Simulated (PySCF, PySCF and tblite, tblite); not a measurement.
# C7H11N: a path driven as ring inversion, and NMR exchange

Aim: the barrier and rate of ring inversion in C7H11N (`C[C@H]1CC[C@H](C#N)C1`), and what it does to NMR lines.

Computed with tblite 0.8.0 (tight binding) and PySCF 2.14.0 (DFT, with response routines of our own); each step states its level. Atoms count from 0 throughout.

## (1) The molecule as given

19 atoms, charge 0, multiplicity 1; geometry from: force field or distance geometry start.

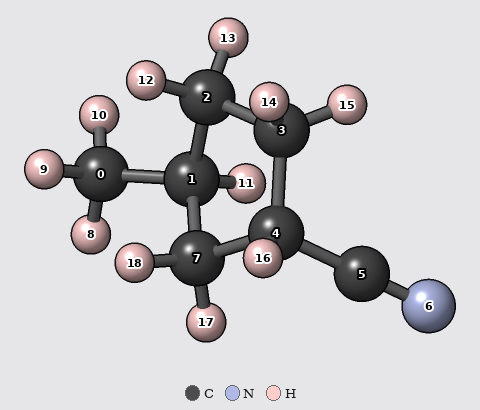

The starting geometry (carbon dark grey, nitrogen light blue, hydrogen pink), atoms numbered.

## (2) GFN2-xTB relaxation, start minimum

What the job is given:

```
{"job": {"xc": "GFN2-xTB", "basis": "xTB", "kind": "relax"}, "charge": 0, "multiplicity": 1}
C      2.220600     0.368200     0.493400
C      0.870300     0.012800    -0.138800
C      0.199000    -1.168900     0.565100
C     -1.274400    -1.051300     0.124800
C     -1.504400     0.407600    -0.257900
C     -1.899000     0.520100    -1.684600
N     -2.202200     0.613200    -2.800700
C     -0.162500     1.121300     0.003400
H      2.655500     1.234200    -0.010400
H      2.103100     0.617100     1.560500
H      2.912500    -0.465400     0.408700
H      1.024100    -0.234200    -1.187900
H      0.256300    -1.071800     1.662600
H      0.633100    -2.128100     0.276700
H     -1.933300    -1.340800     0.963300
H     -1.478800    -1.748200    -0.682100
H     -2.290900     0.858900     0.354600
H      0.029100     1.943100    -0.685000
H     -0.167900     1.521500     1.026800
```

Started as:

```
> OMP_NUM_THREADS=1 python ens_run.py task.json out
```

One launch serves the whole session.

What it wrote:

```text
step      E/eV     max force
  0    -639.35972    2.195
  1    -639.36779    4.757
  2    -639.42309    0.966
  3    -639.43979    0.506
  4    -639.44501    0.271
  5    -639.45205    0.314
  6    -639.45345    0.135
  7    -639.45499    0.129
  8    -639.45619    0.193
  9    -639.45707    0.128
 10    -639.45751    0.048
 11    -639.45784    0.067
 12    -639.45816    0.100
 13    -639.45844    0.078
 14    -639.45867    0.035
 15    -639.45891    0.066
 16    -639.45918    0.097
 17    -639.45943    0.086
 18    -639.45961    0.037
 19    -639.45973    0.032
 20    -639.45982    0.048
 21    -639.45990    0.036
 22    -639.45994    0.016
 23    -639.45997    0.015
 24    -639.45999    0.027
 25    -639.46002    0.025
 26    -639.46003    0.010
 27    -639.46004    0.011
 28    -639.46006    0.018
 29    -639.46008    0.027
 30    -639.46011    0.026
 31    -639.46014    0.014
 32    -639.46017    0.015
 33    -639.46020    0.026
 34    -639.46025    0.038
 35    -639.46031    0.032
 36    -639.46035    0.018
 37    -639.46038    0.015
 38    -639.46040    0.020
 39    -639.46043    0.019
 40    -639.46044    0.010
 41    -639.46046    0.010
 42    -639.46047    0.015
 43    -639.46049    0.017
 44    -639.46050    0.010
 45    -639.46051    0.007
 46    -639.46052    0.009
 47    -639.46053    0.012
 48    -639.46053    0.009
 49    -639.46054    0.005
 50    -639.46054    0.006
 51    -639.46055    0.007
 52    -639.46055    0.005
 53    -639.46055    0.004
 54    -639.46055    0.004
 55    -639.46056    0.005
 56    -639.46056    0.005
 57    -639.46056    0.003
```

Wall time 0.37 s (1 thread of Arm Neoverse V1, shared host).

The energy fell by 0.101 eV, and the atoms moved 0.04 Å (root mean square).

## (3) Relaxed scan, ring torsion 1 driven

What the job is given:

```
{"job": {"xc": "GFN2-xTB", "basis": "xTB", "coordinate": [["t", [1, 2, 3, 4], 1.0]], "kind": "drive"}, "charge": 0, "multiplicity": 1}
C      2.222743     0.367748     0.479319
C      0.872878     0.008030    -0.121357
C      0.181030    -1.163777     0.578819
C     -1.281318    -1.072939     0.132205
C     -1.510869     0.413202    -0.244684
C     -1.871988     0.521153    -1.636179
N     -2.139759     0.597018    -2.745474
C     -0.166387     1.122400     0.008177
H      2.651382     1.225589    -0.033764
H      2.118460     0.613997     1.534383
H      2.913280    -0.467381     0.387839
H      1.000994    -0.234110    -1.181788
H      0.254386    -1.029279     1.659883
H      0.627752    -2.123345     0.323948
H     -1.966159    -1.391536     0.916985
H     -1.454550    -1.706908    -0.739116
H     -2.316376     0.862869     0.343307
H      0.002729     1.940197    -0.692139
H     -0.148032     1.526321     1.022175
```

What it wrote:

```text
point  coordinate     E/eV
  0    -12.500     -639.45171
  1     -0.100     -639.44484
  2     12.300     -639.44233
  3     24.600     -639.43972
```

Run time: 0.91 s. Hardware: 1 thread of Arm Neoverse V1, shared host.

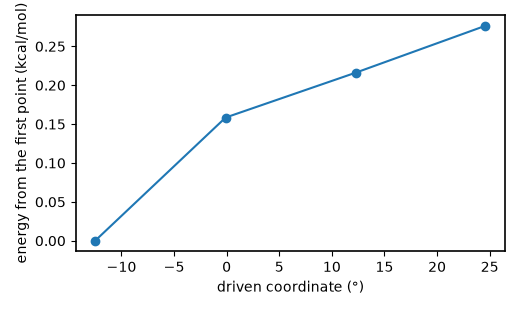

Energy along the scan.

## (4) Relaxed scan, ring torsion 0 driven

What the job is given:

```
{"job": {"xc": "GFN2-xTB", "basis": "xTB", "coordinate": [["t", [7, 1, 2, 3], 1.0]], "kind": "drive"}, "charge": 0, "multiplicity": 1}
C      2.221530     0.378262     0.452109
C      0.875726    -0.017144    -0.135570
C      0.183376    -1.153450     0.619163
C     -1.262295    -1.102669     0.123863
C     -1.524529     0.385964    -0.218046
C     -2.013904     0.510708    -1.567623
N     -2.382677     0.600620    -2.646502
C     -0.165139     1.102739    -0.069243
H      2.648323     1.212145    -0.100452
H      2.112273     0.675104     1.493484
H      2.916585    -0.456761     0.404541
H      1.011468    -0.315382    -1.180522
H      0.223409    -0.952270     1.691610
H      0.646109    -2.121516     0.434741
H     -1.967695    -1.471996     0.866942
H     -1.372917    -1.711958    -0.775172
H     -2.273694     0.824579     0.447839
H     -0.016331     1.857466    -0.841376
H     -0.112885     1.594104     0.903879
```

What it wrote:

```text
point  coordinate     E/eV
  0     28.700     -639.42232
  1     14.500     -639.44416
  2      0.800     -639.44162
  3    -12.900     -639.44239
  4    -26.600     -639.44143
  5    -40.300     -639.43872
```

It took 2 s on 1 thread of Arm Neoverse V1, shared host.

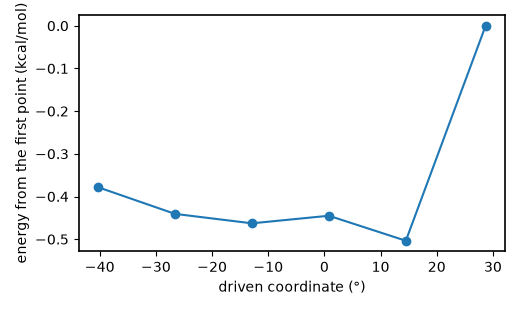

Energy along the scan.

## (5) Relaxed scan, ring torsion 3 driven

What the job is given:

```
{"job": {"xc": "GFN2-xTB", "basis": "xTB", "coordinate": [["t", [3, 4, 7, 1], 1.0]], "kind": "drive"}, "charge": 0, "multiplicity": 1}
C      1.990371     0.322607     0.799029
C      0.935349     0.103724    -0.281356
C      0.188893    -1.230315    -0.090189
C     -1.137857    -0.857830     0.564900
C     -1.500745     0.458541    -0.133966
C     -2.028717     0.190641    -1.449497
N     -2.439830    -0.024477    -2.494670
C     -0.153456     1.197020    -0.233655
H      2.462115     1.295759     0.679933
H      1.541304     0.275253     1.789060
H      2.763819    -0.439564     0.734910
H      1.433653     0.111880    -1.254107
H      0.762229    -1.933229     0.512230
H     -0.005953    -1.691025    -1.059946
H     -1.004147    -0.673502     1.632011
H     -1.900793    -1.625031     0.435560
H     -2.248919     1.036484     0.417267
H     -0.119625     1.846625    -1.108213
H     -0.020836     1.819012     0.652535
```

What it wrote:

```text
point  coordinate     E/eV
  0     14.700     -639.43519
  1      1.200     -639.43589
  2    -11.900     -639.44028
  3    -25.000     -639.43925
```

Run time: 0.96 s. Hardware: 1 thread of Arm Neoverse V1, shared host.

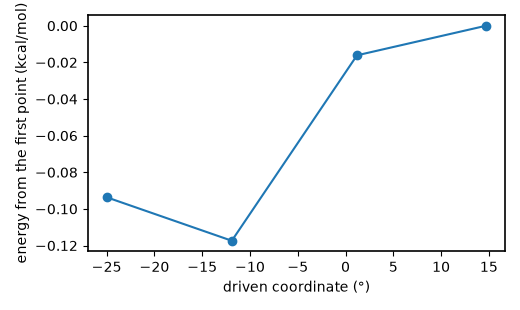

Energy along the scan.

## (6) Nudged elastic band, leg 1

What the job is given:

```
{"job": {"xc": "GFN2-xTB", "basis": "xTB", "kind": "neb"}, "charge": 0, "multiplicity": 1}
C      2.222743     0.367748     0.479319
C      0.872878     0.008030    -0.121357
C      0.181030    -1.163777     0.578819
C     -1.281318    -1.072939     0.132205
C     -1.510869     0.413202    -0.244684
C     -1.871988     0.521153    -1.636179
N     -2.139759     0.597018    -2.745474
C     -0.166387     1.122400     0.008177
H      2.651382     1.225589    -0.033764
H      2.118460     0.613997     1.534383
H      2.913280    -0.467381     0.387839
H      1.000994    -0.234110    -1.181788
H      0.254386    -1.029279     1.659883
H      0.627752    -2.123345     0.323948
H     -1.966159    -1.391536     0.916985
H     -1.454550    -1.706908    -0.739116
H     -2.316376     0.862869     0.343307
H      0.002729     1.940197    -0.692139
H     -0.148032     1.526321     1.022175
```

What it wrote:

```text
image   E - E0 / eV
  0       0.0000
  1       0.0146
  2       0.0197
  3       0.0218
  4       0.0180
  5       0.0069
  6      -0.0007
```

Run time: 1.5 s. Hardware: 1 thread of Arm Neoverse V1, shared host.

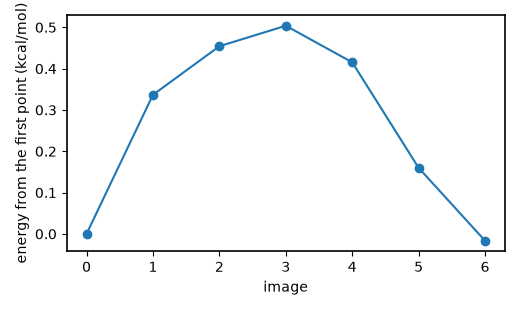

Energy along the band.

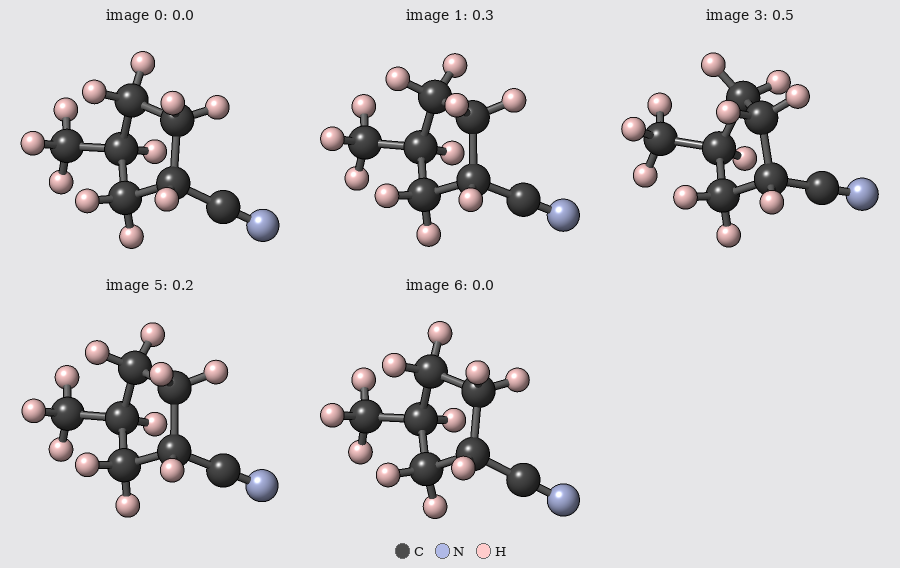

Images along the band, with energies in kcal/mol.

## (7) Saddle search, leg 1

What the job is given:

```
{"job": {"xc": "GFN2-xTB", "basis": "xTB", "kind": "saddle"}, "charge": 0, "multiplicity": 1}
C      2.100712     0.368966     0.678626
C      0.879813     0.106778    -0.192158
C      0.181626    -1.233291     0.140541
C     -1.278361    -0.893934     0.456355
C     -1.512456     0.427567    -0.287517
C     -1.660933     0.176541    -1.700594
N     -1.756599    -0.035683    -2.819679
C     -0.204473     1.181412    -0.022893
H      2.557420     1.320327     0.414141
H      1.823391     0.396523     1.730702
H      2.838832    -0.417107     0.538004
H      1.195292     0.098631    -1.239812
H      0.657868    -1.735492     0.982098
H      0.227262    -1.902134    -0.718694
H     -1.412525    -0.725511     1.526485
H     -1.964224    -1.677945     0.137963
H     -2.393892     0.967492     0.069221
H     -0.065731     2.025960    -0.697262
H     -0.213021     1.550900     1.004475
```

What it wrote:

```text
step      E/eV     max force
  0    -639.43871   0.0600
  1    -639.43817   0.1382
  2    -639.43900   0.0351
  3    -639.43832   0.0552
  4    -639.43576   0.0396
  5    -639.43166   0.1188
  6    -639.43596   0.0327
  7    -639.43503   0.0471
  8    -639.43301   0.0322
  9    -639.42901   0.0625
 10    -639.43169   0.0347
 11    -639.43140   0.0315
 12    -639.43044   0.0401
 13    -639.42811   0.0413
 14    -639.42546   0.0516
 15    -639.42334   0.0471
 16    -639.42242   0.0481
 17    -639.41921   0.0587
 18    -639.41544   0.0599
 19    -639.41043   0.0805
 20    -639.40720   0.0962
 21    -639.40671   0.0639
 22    -639.40203   0.1138
 23    -639.40566   0.0648
 24    -639.40400   0.0658
 25    -639.40135   0.0683
 26    -639.39846   0.0695
 27    -639.39539   0.0714
 28    -639.39218   0.0754
 29    -639.38900   0.0772
 30    -639.38560   0.0762
 31    -639.38128   0.0745
 32    -639.37512   0.0843
 33    -639.36834   0.0894
 34    -639.36455   0.1105
 35    -639.36349   0.0739
 36    -639.35129   0.0938
 37    -639.34135   0.1477
 38    -639.33964   0.0803
 39    -639.33731   0.1652
 40    -639.34301   0.0789
 41    -639.33524   0.0654
 42    -639.32477   0.1149
 43    -639.33117   0.0628
 44    -639.32592   0.0636
 45    -639.32123   0.0662
 46    -639.31710   0.0552
 47    -639.31224   0.0736
 48    -639.30868   0.0870
 49    -639.30641   0.0962
 50    -639.30558   0.0980
 51    -639.30643   0.0647
 52    -639.30949   0.0921
 53    -639.31268   0.0978
 54    -639.31518   0.1496
 55    -639.31848   0.1196
 56    -639.32177   0.1244
 57    -639.32426   0.2000
 58    -639.32678   0.1866
 59    -639.32896   0.3013
 60    -639.32998   0.3405
 61    -639.33307   0.1792
 62    -639.33459   0.0640
 63    -639.33498   0.5528
 64    -639.33548   0.0257
 65    -639.33613   0.1347
 66    -639.33574   0.0103
 67    -639.33617   0.0267
 68    -639.33591   0.0058
 69    -639.33616   0.0082
 70    -639.33640   0.0094
lowest wavenumbers (cm-1): -200.4 25.2 138.1 193.4 240.2 382.8
```

It took 13 s on 1 thread of Arm Neoverse V1, shared host.

The run did not converge, so its numbers are no properties of the molecule.

Point group C1; 1 imaginary mode, 200i cm⁻¹, carried by H8, H10, H9.

## (8) Saddle search, leg 1

What the job is given:

```
{"job": {"xc": "GFN2-xTB", "basis": "xTB", "kind": "saddle"}, "charge": 0, "multiplicity": 1}
C      2.103966     0.369569     0.683383
C      0.882373     0.106207    -0.187061
C      0.181519    -1.233421     0.140613
C     -1.278914    -0.894328     0.457189
C     -1.512752     0.428773    -0.284665
C     -1.672178     0.175666    -1.696252
N     -1.780560    -0.038401    -2.814333
C     -0.202057     1.183347    -0.029685
H      2.554358     1.325620     0.424049
H      1.832815     0.388974     1.737105
H      2.846852    -0.411191     0.535528
H      1.203667     0.089478    -1.232675
H      0.656714    -1.738940     0.980660
H      0.230289    -1.899220    -0.721100
H     -1.420340    -0.733181     1.527308
H     -1.965581    -1.675748     0.132594
H     -2.393044     0.969882     0.074835
H     -0.060373     2.015761    -0.718564
H     -0.206756     1.571155     0.991072
```

What it wrote:

```text
step      E/eV     max force
  0    -639.43972   0.0505
  1    -639.43874   0.1183
  2    -639.44026   0.0333
  3    -639.43895   0.0446
  4    -639.43666   0.0677
  5    -639.43403   0.0433
  6    -639.43159   0.0653
  7    -639.42593   0.0617
  8    -639.41584   0.2007
  9    -639.42441   0.0448
 10    -639.42059   0.0844
 11    -639.42466   0.0422
 12    -639.42443   0.0460
 13    -639.42354   0.0493
 14    -639.42180   0.0536
 15    -639.41923   0.0578
 16    -639.41648   0.0567
 17    -639.41198   0.0634
 18    -639.40721   0.0686
 19    -639.40217   0.1026
 20    -639.39917   0.0727
 21    -639.39514   0.0712
 22    -639.38512   0.1057
 23    -639.37592   0.0977
 24    -639.36482   0.2781
 25    -639.38060   0.0822
 26    -639.39161   0.0837
 27    -639.40168   0.1090
 28    -639.40920   0.1518
 29    -639.41674   0.1231
 30    -639.42623   0.1561
 31    -639.43535   0.1372
 32    -639.44019   0.2353
 33    -639.43926   0.0724
 34    -639.44207   0.0946
 35    -639.44331   0.0745
 36    -639.44364   0.0094
 37    -639.44353   0.0241
 38    -639.44342   0.0229
 39    -639.44331   0.0227
 40    -639.44321   0.0175
 41    -639.44314   0.0093
 42    -639.44304   0.0185
 43    -639.44298   0.0189
 44    -639.44294   0.0208
 45    -639.44292   0.0218
 46    -639.44297   0.0093
 47    -639.44296   0.0000
lowest wavenumbers (cm-1): -19.4 97.1 165.7 238.9 264.9 331.3
```

It took 9.1 s on 1 thread of Arm Neoverse V1, shared host.

Point group C1; 1 imaginary mode, 19i cm⁻¹, carried by C0, C2, N6. It was not shown to link both ends.

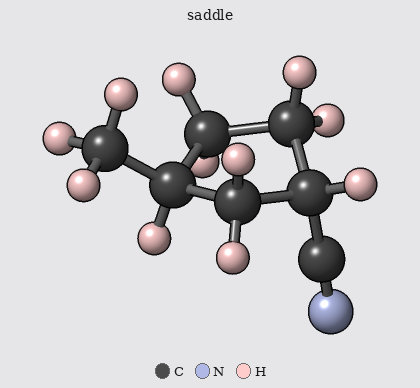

The saddle point.

## (9) Nudged elastic band, leg 2

What the job is given:

```
{"job": {"xc": "GFN2-xTB", "basis": "xTB", "kind": "neb"}, "charge": 0, "multiplicity": 1}
C      2.221530     0.378262     0.452109
C      0.875726    -0.017144    -0.135570
C      0.183376    -1.153450     0.619163
C     -1.262295    -1.102669     0.123863
C     -1.524529     0.385964    -0.218046
C     -2.013904     0.510708    -1.567623
N     -2.382677     0.600620    -2.646502
C     -0.165139     1.102739    -0.069243
H      2.648323     1.212145    -0.100452
H      2.112273     0.675104     1.493484
H      2.916585    -0.456761     0.404541
H      1.011468    -0.315382    -1.180522
H      0.223409    -0.952270     1.691610
H      0.646109    -2.121516     0.434741
H     -1.967695    -1.471996     0.866942
H     -1.372917    -1.711958    -0.775172
H     -2.273694     0.824579     0.447839
H     -0.016331     1.857466    -0.841376
H     -0.112885     1.594104     0.903879
```

What it wrote:

```text
image   E - E0 / eV
  0       0.0000
  1       0.0443
  2       0.0043
  3       0.0187
  4       0.0246
  5       0.0232
  6       0.0174
```

Run time: 2.3 s. Hardware: 1 thread of Arm Neoverse V1, shared host.

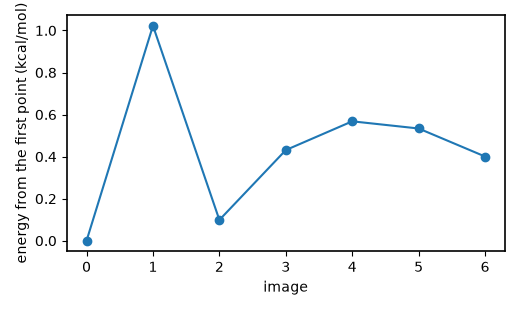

Energy along the band.

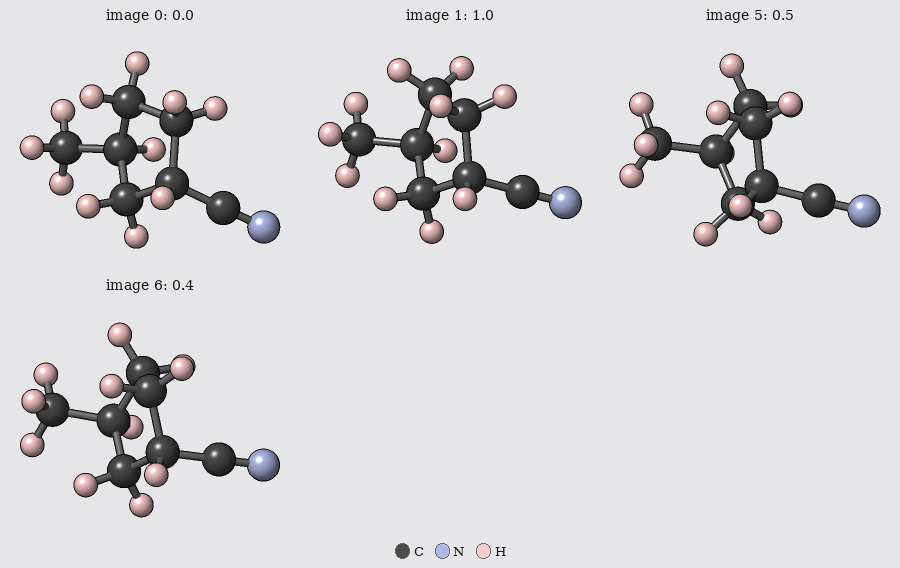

Images along the band, with energies in kcal/mol.

## (10) Saddle search, leg 2

What the job is given:

```
{"job": {"xc": "GFN2-xTB", "basis": "xTB", "kind": "saddle"}, "charge": 0, "multiplicity": 1}
C      2.163340     0.398985     0.602556
C      0.909022     0.058147    -0.192735
C      0.228648    -1.227184     0.316211
C     -1.283762    -0.961787     0.361747
C     -1.500243     0.429557    -0.265342
C     -1.874446     0.297825    -1.651846
N     -2.208013     0.175388    -2.738670
C     -0.158754     1.152394    -0.086899
H      2.620849     1.311814     0.227859
H      1.917479     0.544374     1.653271
H      2.890383    -0.406570     0.529150
H      1.180715    -0.069060    -1.244936
H      0.595311    -1.476765     1.312030
H      0.457582    -2.067384    -0.338070
H     -1.642055    -0.955121     1.390975
H     -1.839101    -1.724640    -0.183595
H     -2.309257     0.976604     0.229714
H     -0.015329     1.939015    -0.827759
H     -0.132369     1.604407     0.906339
```

What it wrote:

```text
step      E/eV     max force
  0    -639.41694   0.0685
  1    -639.41161   0.1068
  2    -639.40362   0.0481
  3    -639.39504   0.1248
  4    -639.40074   0.0415
  5    -639.39737   0.0782
  6    -639.39908   0.0428
  7    -639.39748   0.0427
  8    -639.39526   0.0447
  9    -639.39319   0.0436
 10    -639.39052   0.0505
 11    -639.38785   0.0402
 12    -639.38476   0.0706
 13    -639.38208   0.0772
 14    -639.38066   0.0757
 15    -639.37895   0.1501
 16    -639.37924   0.0375
 17    -639.37748   0.0476
 18    -639.37573   0.0508
 19    -639.37447   0.0528
 20    -639.37332   0.0510
 21    -639.36586   0.0582
 22    -639.35900   0.1028
 23    -639.36294   0.0488
 24    -639.35865   0.0488
 25    -639.35422   0.0498
 26    -639.35021   0.0498
 27    -639.34483   0.0498
 28    -639.33971   0.0525
 29    -639.33520   0.0526
 30    -639.33019   0.0517
 31    -639.32071   0.0532
 32    -639.32609   0.1192
 33    -639.32003   0.0442
 34    -639.32067   0.0429
 35    -639.32327   0.0646
 36    -639.32483   0.0507
 37    -639.32945   0.0912
 38    -639.32639   0.0423
 39    -639.32943   0.0502
 40    -639.33325   0.0548
 41    -639.33760   0.0488
 42    -639.34503   0.0675
 43    -639.35379   0.0731
 44    -639.36343   0.0608
 45    -639.37690   0.1074
 46    -639.39224   0.1055
 47    -639.40594   0.2250
 48    -639.39764   0.0498
 49    -639.40529   0.0845
 50    -639.41197   0.0886
 51    -639.41741   0.0594
 52    -639.42238   0.1548
 53    -639.41987   0.0257
 54    -639.42240   0.0525
 55    -639.42103   0.0163
 56    -639.42235   0.0157
 57    -639.42361   0.0348
 58    -639.42416   0.0394
 59    -639.42419   0.0065
 60    -639.42419   0.0030
lowest wavenumbers (cm-1): -59.6 103.4 145.5 219.4 246.6 363.0
```

It took 14 s on 1 thread of Arm Neoverse V1, shared host; peak memory 0.2 GiB.

Point group C1; 1 imaginary mode, 60i cm⁻¹, carried by C3, C2, H14, H15. It was not shown to link both ends.

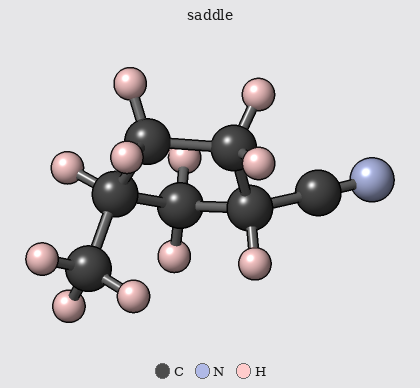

The saddle point.

## (11) Saddle search, leg 2

What the job is given:

```
{"job": {"xc": "GFN2-xTB", "basis": "xTB", "kind": "saddle"}, "charge": 0, "multiplicity": 1}
C      2.199976     0.408711     0.554106
C      0.915741     0.003681    -0.153380
C      0.226311    -1.202447     0.495003
C     -1.272906    -1.057031     0.209090
C     -1.504497     0.410300    -0.220290
C     -2.009972     0.472691    -1.569044
N     -2.398023     0.522874    -2.643603
C     -0.138863     1.113534    -0.131403
H      2.654941     1.262612     0.057840
H      1.997152     0.679561     1.588832
H      2.914285    -0.410674     0.546789
H      1.146410    -0.242894    -1.195417
H      0.400308    -1.172690     1.572570
H      0.621339    -2.144171     0.118831
H     -1.871741    -1.309982     1.082814
H     -1.572208    -1.725041    -0.600478
H     -2.236952     0.904831     0.424681
H      0.002631     1.822779    -0.946315
H     -0.073935     1.663354     0.809374
```

What it wrote:

```text
step      E/eV     max force
  0    -639.42232   0.2670
  1    -639.43677   0.1034
  2    -639.44391   0.2476
  3    -639.44018   0.0517
  4    -639.44409   0.0803
  5    -639.44742   0.1006
  6    -639.45009   0.0752
  7    -639.45269   0.1569
  8    -639.45131   0.0419
  9    -639.45269   0.0573
 10    -639.45365   0.0681
 11    -639.45416   0.0504
 12    -639.45397   0.0976
 13    -639.45425   0.0274
 14    -639.45412   0.0366
 15    -639.45381   0.0173
 16    -639.45329   0.0067
 17    -639.45255   0.0147
 18    -639.45181   0.0169
 19    -639.45108   0.0170
 20    -639.45037   0.0161
 21    -639.44941   0.0158
 22    -639.44839   0.0313
 23    -639.44750   0.0318
 24    -639.44669   0.0331
 25    -639.44597   0.0315
 26    -639.44538   0.0166
 27    -639.44478   0.0319
 28    -639.44433   0.0289
 29    -639.44393   0.0319
 30    -639.44363   0.0246
 31    -639.44340   0.0157
 32    -639.44269   0.0823
 33    -639.44326   0.0093
 34    -639.44306   0.0293
 35    -639.44323   0.0033
lowest wavenumbers (cm-1): -27.8 92.3 166.1 234.6 260.5 324.6
```

Wall time 9.1 s (1 thread of Arm Neoverse V1, shared host); peak memory 0.2 GiB.

Point group C1; 1 imaginary mode, 28i cm⁻¹, carried by C2, C0, H13, H12. It was not shown to link both ends.

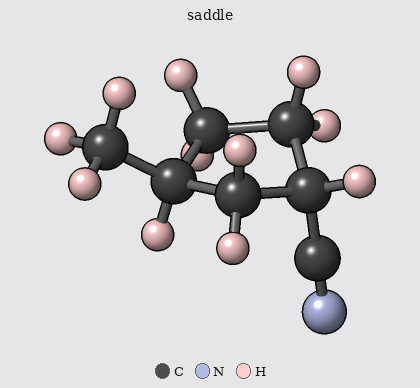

The saddle point.

(Part 1 of 3 ends here.)
